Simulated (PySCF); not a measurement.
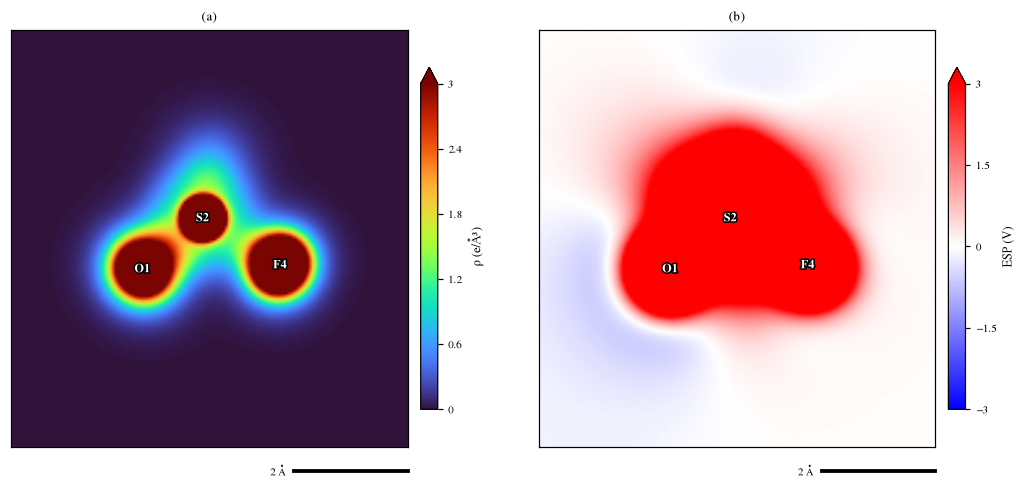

Figure. F2O2S. (a) total electron density; (b) molecular electrostatic potential on the plane of atoms O1, S2 and F4.

Geometry: GFN2-xTB.

These are results of PBE0/pcSseg-1, SCF density, gas phase, non-relativistic (PySCF), not measurements.

```json
{"atom": "O", "x (Å)": "-0.2383", "y (Å)": "-1.1049", "z (Å)": "-0.9766"}
{"atom": "S", "x (Å)": "-0.0639", "y (Å)": "-0.1609", "z (Å)": "0.0428"}
{"atom": "O", "x (Å)": "-0.3608", "y (Å)": "-0.3767", "z (Å)": "1.3940"}
{"atom": "F", "x (Å)": "-0.7443", "y (Å)": "1.2117", "z (Å)": "-0.4131"}
{"atom": "F", "x (Å)": "1.4159", "y (Å)": "0.4336", "z (Å)": "-0.0642"}
```

**Interpret the plot.**

The section cuts through O, S and F sites. S–O (1.40 Å): ρ is about 2.4 e/Å³ halfway. S–F (1.60 Å): the density is about 1.5 e/Å³ at the midpoint. Outside the dense part of the molecule the potential is most negative (−0.6 V) near O1.

Timing: the PBE0/pcSseg-1 NMR shielding run behind this (5 atoms in its input) took 7.3 s of wall time on one thread (processor not recorded).
